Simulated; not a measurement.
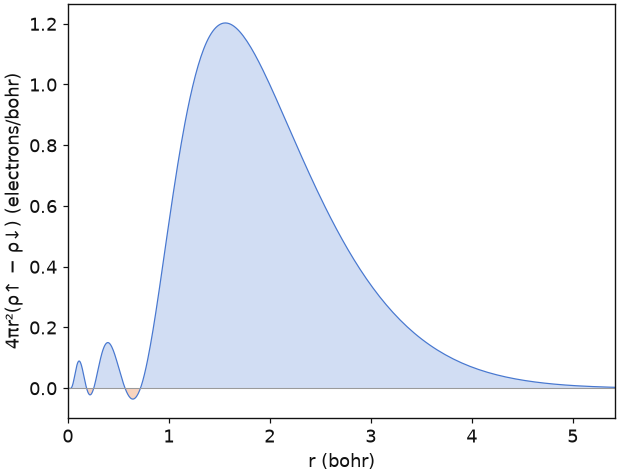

The Ta⁺ ion in the configuration [Xe] 4f14 5d2 6s2 (high spin). Computed with the in-house radial solver: scalar-relativistic Kohn-Sham, PBEsol, spin-polarised, spherical densities, finite nucleus.

The plot shows the radial spin density.

**What does the plot show?**

The curve integrates to 2 unpaired electrons, held by 5d (+2). Its largest value, 1.20 electrons/bohr, lies near r = 1.6 bohr. Regions of the opposite sign hold 0.0055 electrons in all, from the polarisation of filled shells.

Time and hardware: the run behind this took 0.32 s (wall time) on one thread (processor not recorded).
